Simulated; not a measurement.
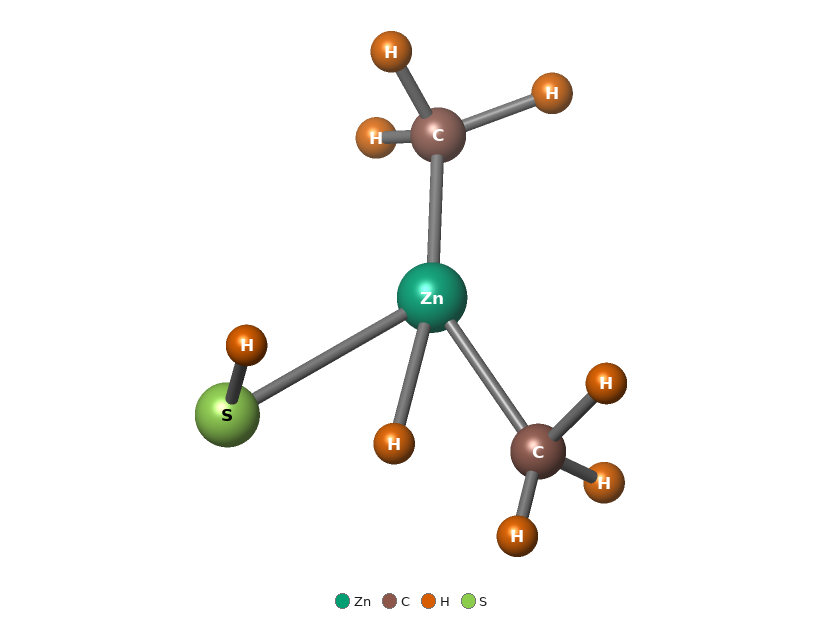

The structure as it stands in the input.

The calculation was set up as follows.

```yaml
crystal:
  periodic: [false, false, false]
  atoms:
    - {symbol: Zn, position_ang: [-0.199472, -0.227536, -0.027149]}
    - {symbol: C, position_ang: [0.829847, 1.249339, 0.996469]}
    - {symbol: C, position_ang: [-0.494831, -2.155038, -0.276396]}
    - {symbol: H, position_ang: [-0.201175, 1.565085, 0.017695]}
    - {symbol: S, position_ang: [-1.475770, 1.665239, -1.115282]}
    - {symbol: H, position_ang: [1.951980, 0.946740, 0.608623]}
    - {symbol: H, position_ang: [0.820605, 2.271249, 1.044619]}
    - {symbol: H, position_ang: [0.755448, 0.895362, 2.048763]}
    - {symbol: H, position_ang: [-1.642308, -2.583787, -0.025689]}
    - {symbol: H, position_ang: [-0.351530, -2.433677, -1.338253]}
    - {symbol: H, position_ang: [0.366268, -2.842814, 0.274369]}
    - {symbol: H, position_ang: [-0.441057, 1.716509, -2.072387]}
basis:
  gaussian: {orbitals: def2-SVP}
hamiltonian: {xc: {name: wB97X-V}}
saddle:
  f_tol: 0.05
  max_steps: 40
  mode_guess:
    - [-0.3067, 0.0611, -0.2781]
    - [-0.0837, 0.1999, -0.0761]
    - [0.0181, -0.0138, 0.0163]
    - [0.5520, -0.2927, 0.4801]
    - [-0.0599, -0.1554, -0.0464]
    - [-0.1130, 0.0207, -0.1051]
    - [0.1058, 0.1810, 0.1114]
    - [-0.1435, -0.0005, -0.1347]
    - [0.0078, 0.0091, 0.0030]
    - [0.0056, 0.0061, 0.0091]
    - [0.0159, 0.0015, 0.0172]
    - [0.0018, -0.0168, 0.0034]
```

It was started with:

```sh
dft run in.yaml --threads 8 --pin off --events-out ev --progress --plain --max-ram 19148MiB
```

What the program printed (its end):

```
mean field -61439.86145795 eV, -2257.8732631459 hartree, gradient 1.1e-6 eV, S^2 0.000000; 0 other end points of the search recorded, 0 dependent functions left out
the calculation of the forces begins
reference -61439.86145585 eV, -2257.8732630686 hartree; 33, 33 occupied and 84, 84 virtual orbitals, 1262 factors
these checks for a lower state are left out or cut short: stability, starts, cluster_reference, orbital_swaps, neighbouring_geometries, increment
1262 factors; integrals over basis functions are off by at most 3.9e-4 eV
366 factors; integrals over basis functions are off by at most 6.1e-7 eV
mean field -61439.86161765 eV, -2257.8732690148 hartree, gradient 2.0e-6 eV, S^2 0.000000; 0 other end points of the search recorded, 0 dependent functions left out
the calculation of the forces begins
reference -61439.86161555 eV, -2257.8732689375 hartree; 33, 33 occupied and 84, 84 virtual orbitals, 1262 factors
these checks for a lower state are left out or cut short: stability, starts, cluster_reference, orbital_swaps, neighbouring_geometries, increment
1262 factors; integrals over basis functions are off by at most 3.9e-4 eV
366 factors; integrals over basis functions are off by at most 6.1e-7 eV
mean field -61439.86161885 eV, -2257.8732690588 hartree, gradient 1.9e-6 eV, S^2 0.000000; 0 other end points of the search recorded, 0 dependent functions left out
the calculation of the forces begins
reference -61439.86161675 eV, -2257.8732689815 hartree; 33, 33 occupied and 84, 84 virtual orbitals, 1262 factors
1262 factors; integrals over basis functions are off by at most 3.9e-4 eV
366 factors; integrals over basis functions are off by at most 6.1e-7 eV
mean field -61439.86162137 eV, -2257.8732691515 hartree, gradient 8.9e-6 eV, S^2 0.000000; 1 other end points of the search recorded, 0 dependent functions left out
the calculation of the forces begins
reference -61439.86161927 eV, -2257.8732690742 hartree; 33, 33 occupied and 84, 84 virtual orbitals, 1262 factors
saddle step  13: F+E_penalty+E_count = -61439.86162137 eV  max|allowed force component| = 7.523e-3 eV/Å  curvature = -9.7180 eV/Å² (error put at 0.0052; -9.7231 at half of saddle.amplitude)  mode residual = 1.46e-1 eV/Å²  Δτ_max = 0.0225 Å  (1 rotations, 55 force calls, 841 SCF iters)  order check (unasked): unresolved, curvature across the mode = +0.0626 eV/Å² (47 force calls)  cluster: 3 rotations left out, max|force component along them| = 2.580e-8 eV/Å
saddle search: converged; its order check could not tell the order of the point: after 44 rotations it read +0.063 eV/Å² across the mode with a residual of 9.61e-2 eV/Å², and holds the second-lowest curvature to +0.063 eV/Å² at the most. That shows no second curvature under the negative of saddle.curvature_tol, and does not show that there is none
Total energy: -61439.86161927 eV, -2257.8732690742 hartree
Atom 0 at    -0.259441    -0.260588    -0.058546 Å, force     0.000083     0.000515     0.000259 eV/Å
Atom 1 at     0.879606     1.195003     0.989283 Å, force     0.002919     0.002724     0.003222 eV/Å
Atom 2 at    -0.460696    -2.184976    -0.293327 Å, force    -0.000048     0.000110    -0.000151 eV/Å
Atom 3 at    -0.216685     1.595112    -0.008025 Å, force    -0.000043    -0.000181     0.000191 eV/Å
Atom 4 at    -1.420645     1.705084    -1.090022 Å, force     0.002660     0.000110    -0.003163 eV/Å
Atom 5 at     1.901267     0.886357     0.701780 Å, force    -0.004996     0.001906     0.002032 eV/Å
Atom 6 at     0.899870     2.298203     1.043786 Å, force     0.000177    -0.007523    -0.000173 eV/Å
Atom 7 at     0.685649     0.848916     2.021547 Å, force     0.001650     0.002385    -0.005483 eV/Å
Atom 8 at    -1.465999    -2.514056     0.020750 Å, force     0.000087     0.000106     0.000027 eV/Å
Atom 9 at    -0.343211    -2.467238    -1.353560 Å, force     0.000125    -0.000100     0.000103 eV/Å
Atom 10 at     0.279402    -2.755230     0.292316 Å, force     0.000014    -0.000189     0.000053 eV/Å
Atom 11 at    -0.561112     1.720085    -2.130602 Å, force    -0.002627     0.000138     0.003083 eV/Å
Dipole moment:     0.337508     0.006265     0.077306 e Å
```

The run converged.

Timing: the calculation behind this (12 atoms in its input) took 3.8 min on 8 threads of Arm Neoverse V2. The host was shared with other jobs. The program was a development build.
